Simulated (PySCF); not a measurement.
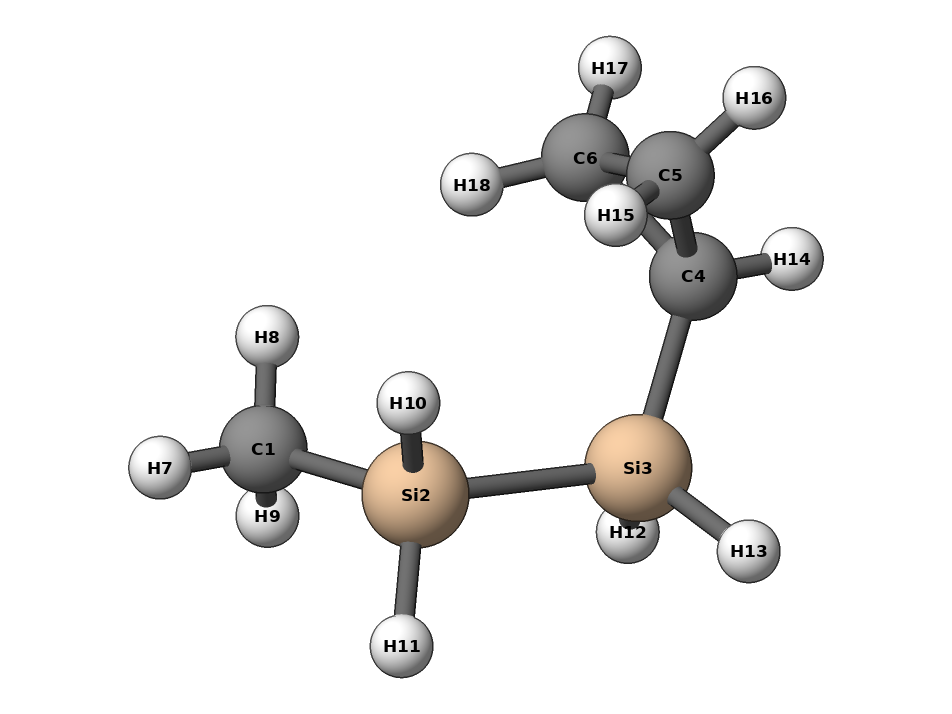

The computed structure is the end point of a PBE0-D3(BJ)/def2-SVP optimisation. No frequency run is at hand to confirm it as a minimum. Properties computed with GIAO KT3/pcSseg-1 NMR shielding, non-relativistic, gas phase (PySCF 2.14.0). Principal shieldings σ11 ≤ σ22 ≤ σ33, span Ω = σ33 − σ11, skew κ = 3(σiso − σ22)/Ω.

Which C atom has the most anisotropic shielding?

Answer. C4, with a span of 71 ppm.

Give the shielding tensors of the C atoms.

```csv
atom,σ11,σ22,σ33,σiso,Ω,κ
C1,181.9,189.4,192.7,188.0,10.9,−0.39
C4,158.0,182.5,228.6,189.7,70.6,0.31
C5,151.7,170.2,211.8,177.9,60.1,0.38
C6,148.3,169.2,211.1,176.2,62.8,0.33
```

Shieldings and span in ppm.

The KT3/pcSseg-1 NMR shielding run behind this (18 atoms in its input) took 47 s of wall time on one thread (processor not recorded).
